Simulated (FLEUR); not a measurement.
# 1 ML Ni on Pt(001), 3 substrate layers: anisotropy by force theorems, part 2 of 2

Aim: the anisotropy of 1 ML Ni on Pt(001), 3 substrate layers from single passes in the potential of one collinear state.

FLEUR MaX-R8.1; PBE; all-electron FLAPW film, Dirac cores, scalar-relativistic bands.

So far. Step 2 (The magnetic state): After 68 cycles the largest moment stands at 0.825 μB.

**5. Spin–orbit coupling, moments along z**

Level of this step: PBE; all-electron FLAPW film, Dirac cores, scalar-relativistic bands with spin-orbit coupling (FLEUR).

Spin–orbit coupling ties the spins to the lattice and lets orbital moments form.

A new self-consistent run of the start ferro +, with the moments along z. The k list default-1 (kpts.xml, not shown) is a Γ-centred 31×31×1 mesh.

File inp.xml:

```
<?xml version="1.0" encoding="UTF-8" standalone="no"?>
<fleurInput fleurInputVersion="0.39">
   <comment>
      NiPt3
   </comment>
   <calculationSetup>
      <cutoffs Kmax="3.6" Gmax="10.8" GmaxXC="10.8" numbands="146"/>
      <scfLoop itmax="140" minDistance="0.00002" maxIterBroyd="15" imix="Anderson" alpha="0.03" precondParam="0.0" spinf="2.0" sdNocoIR="T"/>
      <coreElectrons ctail="T" frcor="F" kcrel="0" coretail_lmax="0"/>
      <xcFunctional name="pbe" relativisticCorrections="F"/>
      <magnetism jspins="2"/>
      <soc l_soc="T" theta="0.0" phi="0.0" spav="F"/>
      <expertModes spex="0" secvar="F"/>
      <geometryOptimization l_f="F" forcealpha="1.0" forcemix="BFGS" epsdisp="0.00001" epsforce="0.00001"/>
      <ldaU l_linMix="F" mixParam="0.05" spinf="1.0"/>
   </calculationSetup>
   <cell>
      <bzIntegration valenceElectrons="66.0" mode="hist" fermiSmearingEnergy="0.00183747">
         <kPointListSelection listName="default-1"/>
         <xi:include xmlns:xi="http://www.w3.org/2001/XInclude" href="kpts.xml"> </xi:include>
      </bzIntegration>
      <xi:include xmlns:xi="http://www.w3.org/2001/XInclude" href="sym.xml"> </xi:include>
      <filmLattice scale="1.0" dVac="16.25" dTilda="18.75">
         <bravaisMatrixFilm>
            <row-1>    5.2404580976381219     0.0000000000000000</row-1>
            <row-2>    0.0000000000000000     5.2404580976381219</row-2>
         </bravaisMatrixFilm>
         <vacuumEnergyParameters vacuum="1" spinUp="-.25" spinDown="-.25"/>
         <vacuumEnergyParameters vacuum="2" spinUp="-.25" spinDown="-.25"/>
      </filmLattice>
   </cell>
   <atomSpecies>
      <species name="Platinum (Pt)" element="Pt" atomicNumber="78">
         <mtSphere radius="2.36" gridPoints="781" logIncrement="0.017"/>
         <atomicCutoffs lmax="8" lnonsphr="6"/>
         <electronConfig flipSpins="F">
            <coreConfig>(1s1/2) (2s1/2) (2p1/2) (2p3/2) (3s1/2) (3p1/2) (3p3/2) (4s1/2) (3d3/2) (3d5/2) (4p1/2) (4p3/2) (5s1/2) (4d3/2) (4d5/2) (4f5/2) (4f7/2)</coreConfig>
            <valenceConfig>(5p1/2) (5p3/2) (6s1/2) (5d3/2) (5d5/2)</valenceConfig>
            <stateOccupation state="(6s1/2)" spinUp="0.500000" spinDown="0.500000"/>
            <stateOccupation state="(5d3/2)" spinUp="1.800000" spinDown="1.800000"/>
            <stateOccupation state="(5d5/2)" spinUp="2.700000" spinDown="2.700000"/>
         </electronConfig>
         <energyParameters s="6" p="6" d="5" f="5"/>
         <lo type="SCLO" l="1" n="5" eDeriv="0"/>
      </species>
      <species name="Nickel (Ni1.000" element="Ni" atomicNumber="28">
         <mtSphere radius="2.36" gridPoints="781" logIncrement="0.016"/>
         <atomicCutoffs lmax="8" lnonsphr="6"/>
         <electronConfig flipSpins="F">
            <coreConfig>(1s1/2) (2s1/2) (2p1/2) (2p3/2)</coreConfig>
            <valenceConfig>(3s1/2) (3p1/2) (3p3/2) (4s1/2) (3d3/2) (3d5/2)</valenceConfig>
            <stateOccupation state="(3d3/2)" spinUp="1.6" spinDown="1.6"/>
            <stateOccupation state="(3d5/2)" spinUp="2.9" spinDown="1.9"/>
         </electronConfig>
         <energyParameters s="4" p="4" d="3" f="4"/>
         <lo type="SCLO" l="0" n="3" eDeriv="0"/>
         <lo type="SCLO" l="1" n="3" eDeriv="0"/>
      </species>
   </atomSpecies>
   <atomGroups>
      <atomGroup species="Platinum (Pt)">
         <filmPos label="                   1">.0000000000 .0000000000 -5.3637871323</filmPos>
         <force calculate="T" relaxXYZ="TTT"/>
      </atomGroup>
      <atomGroup species="Platinum (Pt)">
         <filmPos label="                   2">1.000/2.000 1.000/2.000 -1.6582239731</filmPos>
         <force calculate="T" relaxXYZ="TTT"/>
      </atomGroup>
      <atomGroup species="Platinum (Pt)">
         <filmPos label="                   3">.0000000000 .0000000000 2.0473391861</filmPos>
         <force calculate="T" relaxXYZ="TTT"/>
      </atomGroup>
      <atomGroup species="Nickel (Ni1.000">
         <filmPos label="                   4">1.000/2.000 1.000/2.000 5.3637871323</filmPos>
         <force calculate="T" relaxXYZ="TTT"/>
      </atomGroup>
   </atomGroups>
   <output dos="F" band="F" slice="F">
      <bandDOS minEnergy="-.5*Htr" maxEnergy="0.5*Htr" sigma="0.015" storeEVData="T"/>
      <plotting iplot="0" polar="F">
         <plot TwoD="T" vec1="  1.0  0.0  0.0" vec2="  0.0  1.0  0.0" vec3="  0.0  0.0  1.0" zero="  0.0  0.0 -0.5" file="plot"/>
      </plotting>
      <moessbauerParams electricFieldGradient="F" isomerShift="F" coreHyperfine="F" valenceHyperfine="F"/>
   </output>
</fleurInput>
```

File crystal.txt:

```
NiPt3
&input film=T cartesian=F /
2.77313100000  0.00000000000  0.00000000000
0.00000000000  2.77313100000  0.00000000000
0.00000000000  0.00000000000  1.00000000000
1.8897261246
1.0 1.0 1.0

4
78 0.00000000000  0.00000000000  -5.36378713226
78 0.50000000000  0.50000000000  -1.65822397309
78 0.00000000000  0.00000000000  2.04733918609
28 0.50000000000  0.50000000000  5.36378713226 : 1.000

&soc 0.0000000 0.0000000 /
&kpt div1=31 div2=31 div3=1 gamma=T /
```

The run is started by

```bash
$ OMP_NUM_THREADS=1 inpgen -f crystal.txt > inpgen.log  # inp.xml is then edited as shown
$ OMP_NUM_THREADS=1 mpirun -n 4 fleur_MPI > fleur.log
```

What it wrote:

```text
[banner, memory and clock lines left out]
Welcome to FLEUR        (www.flapw.de)
      MaX-Release 8.1          (www.max-centre.eu)

 ========== k-point set info ==========
 Selected k-point list: default-1
 k-point list type: mesh
 0 x 0 x 0
 Number of k points: 244

 [... set-up left out ...]
 Iteration:     1   Distance:      34.42258660 me/bohr^3
 Iteration:     2   Distance:      19.83392219 me/bohr^3
 Iteration:     3   Distance:      28.97519957 me/bohr^3
 Iteration:     4   Distance:      13.39859835 me/bohr^3
 Iteration:     5   Distance:      14.18036491 me/bohr^3
 Iteration:     6   Distance:      15.68643667 me/bohr^3
 Iteration:     7   Distance:      14.41719209 me/bohr^3
 Iteration:     8   Distance:      10.41099576 me/bohr^3
 Iteration:     9   Distance:       9.66293084 me/bohr^3
 Iteration:    10   Distance:      12.81000027 me/bohr^3
[... 42 iterations left out ...]
 Iteration:    53   Distance:       0.00014589 me/bohr^3
 Iteration:    54   Distance:       0.00031515 me/bohr^3
 Iteration:    55   Distance:       0.00009671 me/bohr^3
 Iteration:    56   Distance:       0.00013383 me/bohr^3
 Iteration:    57   Distance:       0.00006355 me/bohr^3
 Iteration:    58   Distance:       0.00018014 me/bohr^3
 Iteration:    59   Distance:       0.00002998 me/bohr^3
 Iteration:    60   Distance:       0.00002924 me/bohr^3
 Iteration:    61   Distance:       0.00002242 me/bohr^3
 Iteration:    62   Distance:       0.00001881 me/bohr^3

 ********************************************************************
 Run finished successfully
 Stop message:
   all done
 ********************************************************************

--- out.xml (last complete iteration) ---
<iteration numberForCurrentRun="   62" overallNumber="   62">
         [... left out ...]
         <bandgap value="0.0001685936" units="eV"/>
         <sumValenceSingleParticleEnergies value="-72.0426063722" units="Htr"/>
         <FermiEnergy value="-0.1714016594" units="Htr"/>
         [... left out ...]
         <magneticMomentsInMTSpheres units="muBohr">
            <globalMagMoment atomType="1" vec="0.00000   0.00000   0.05225"/>
            <globalMagMoment atomType="2" vec="0.00000   0.00000   0.13308"/>
            <globalMagMoment atomType="3" vec="0.00000   0.00000   0.25908"/>
            <globalMagMoment atomType="4" vec="0.00000   0.00000   0.82728"/>
         </magneticMomentsInMTSpheres>
         <orbitalMomentsInMTSpheres units="muBohr">
            <globalMagMoment atomType="1" vec="0.00000   0.00000   0.01442"/>
            <globalMagMoment atomType="2" vec="0.00000   0.00000   0.01276"/>
            <globalMagMoment atomType="3" vec="0.00000   0.00000   0.05555"/>
            <globalMagMoment atomType="4" vec="0.00000   0.00000   0.06920"/>
         </orbitalMomentsInMTSpheres>
         [... left out ...]
         <totalEnergy value="   -56861.0758800828" units="Htr">
            <sumOfEigenvalues value="   -35007.2921713952">
               <coreElectrons value="-34935.2495650230"/>
               <valenceElectrons value="-72.0426063722"/>
            </sumOfEigenvalues>
         [... left out ...]
            <freeEnergy value="-56861.0780371831"/>
            <extrapolationTo0K value="-56861.0769586330"/>
         </totalEnergy>
         <densityConvergence units="me/bohr^3">
            <chargeDensity spin="1" distance="0.0000083178"/>
            <chargeDensity spin="2" distance="0.0000140028"/>
            <overallChargeDensity distance="0.0000132935"/>
            <spinDensity distance="0.0000188099"/>
         </densityConvergence>
      </iteration>
```

Run time: 47 min. Hardware: 4 MPI ranks of Arm Neoverse V1, shared host; peak memory 1.4 GiB.

Spin moment in the muffin-tin sphere by atom:

```csv
atom,spin moment in the muffin-tin sphere (μB)
Pt1,0.052
Pt2,0.133
Pt3,0.259
Ni4,0.827
```

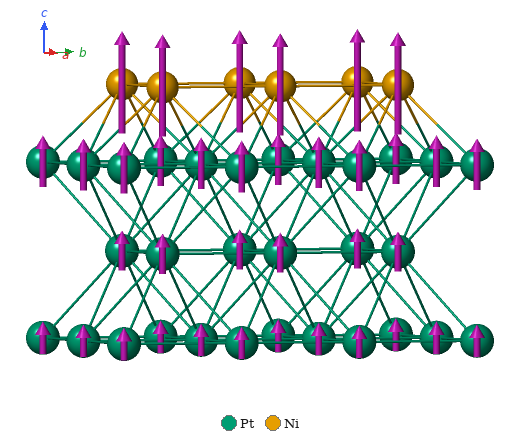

Spin moment in the muffin-tin sphere as arrows, the longest 0.827 μB. Up and down stand for the sign. Arrows give size and sign along the axis of quantisation, drawn up and down the page. Each arrow also spans its atom, so small moments look longer than they are. 2×3×1 cells are drawn. Some periodic images of atoms are drawn too.

Numbers from this step:

```yaml
free_energy: -1547268.7568 eV
program_s_band_gap_on_this_mesh_in_a_metal_only_a_level_spacing: 1.69e-4 eV
magnetization: 1.224 μB
final_state: ferromagnetic
orbital_moment_along_the_spin: 0.0692 μB
```

Orbital moment in the sphere, along the spin axis by atom:

```csv
atom,"orbital moment in the sphere, along the spin axis (μB)"
Pt1,0.0144
Pt2,0.0128
Pt3,0.0556
Ni4,0.0692
```

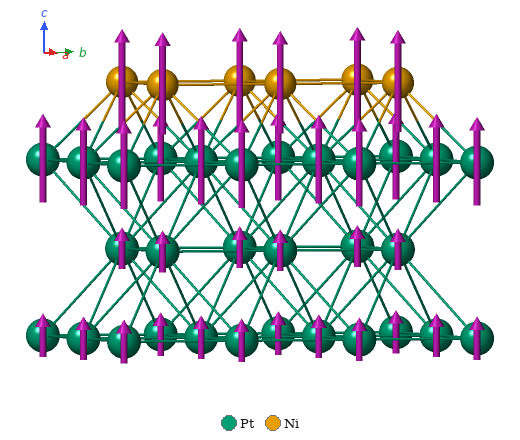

Orbital moment in the sphere, along the spin axis as arrows, the longest 0.0692 μB. Up and down stand for the sign. Arrows give size and sign along the axis of quantisation, drawn up and down the page. Each arrow also spans its atom, so small moments look longer than they are. 2×3×1 cells are drawn. Some periodic images of atoms are drawn too.

**6. What came out**

| Item | Value |
| --- | --- |
| reference state | ferromagnetic |
| largest sphere moment | 0.825 μB |
| easy direction of those tried | the plane normal to z |
| energy along x less z, force theorem | -0.480 meV a primitive cell |
| orbital moment on the atom of largest spin, along its spin (spin–orbit run) | 0.0692 μB |

What this shows: By the force theorem the moments prefer the plane normal to z, with no direction in it resolved; shape anisotropy is not in it, and in a film it favours the plane. The difference for the second direction goes from -0.72 meV (mesh 18×18×1, 146 states, 14 min of CPU time) to -0.48 meV (mesh 28×28×1, 146 states, 34 min), so it is not converged. The orbital moment is parallel to the spin, as Hund's third rule has it for a shell over half filled. The state was typed, and no other order was converged beside it, so it need not be the ground state. A substrate of 3 unrelaxed layers is a model; thickness and relaxation can move these numbers.

[Logs and program files are shortened in this print: banners, set-up blocks, solver, clock and traceback lines can be left out without a mark of their own.]

[Logs are printed without paths, hosts, clocks, repeated set-up lines and the standing remarks that a program may print on its own settings, such as how far it seeks lower states.]

[Hosts, paths, dates, database ids (printed as entryN), source tags and the programs' standing remarks are cut or masked in the printed files.]

[Where a cell is said to come from a database of computed structures, the database is the Materials Project.]
